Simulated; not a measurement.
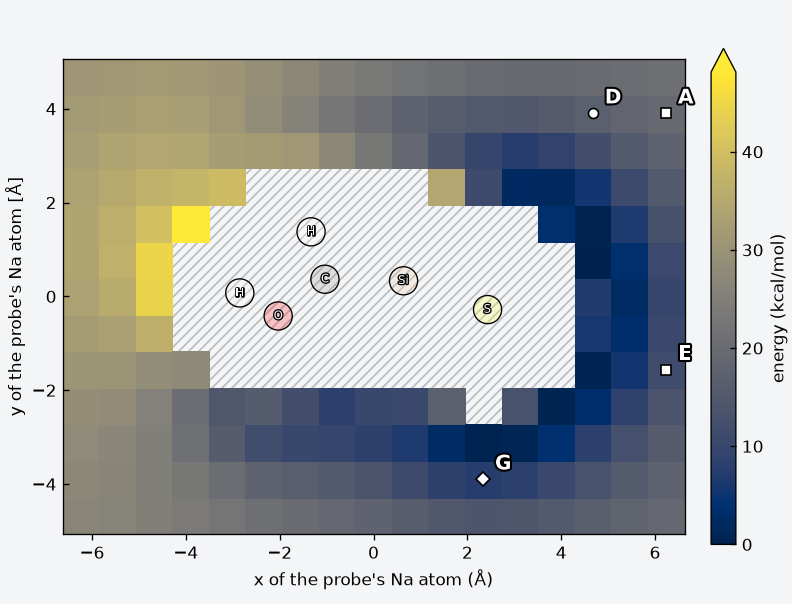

CH₂OSSi (SMILES OC=[Si]=S) with the probe Na+. The probe is moved over the molecule's main plane. The first coordinate is: x of the probe's Na atom; the second: y of the probe's Na atom. Nothing is relaxed (molecule and probe rigid). The scan uses a 17 × 13 grid. At 58 points there is no value (left out of the scan, as a rule where atoms come close). Points are written as (first, second). Energies are in kcal/mol, from the lowest grid point. Energies and slopes of some neighbouring points disagree (a jump in structure or state, or too coarse a mesh). Method: RKS PBE0-D4/def2-SVPD.

The picture shows one coloured cell a grid point, labelled circles for the molecule's atoms, projected on the plane, one colour for all values above the top of the scale, hatched blanks where no value was computed, lettered points.

**Rank the lettered points by energy, lowest first.**

G (7.4 kcal/mol), E (11.7 kcal/mol), D (16.8 kcal/mol), A (19.5 kcal/mol).

Time and hardware: a run of the calculation behind this (7 atoms in its input) took 36 min on one thread of Arm Neoverse N1. The host was shared, so the time is rough. The program was a development build.
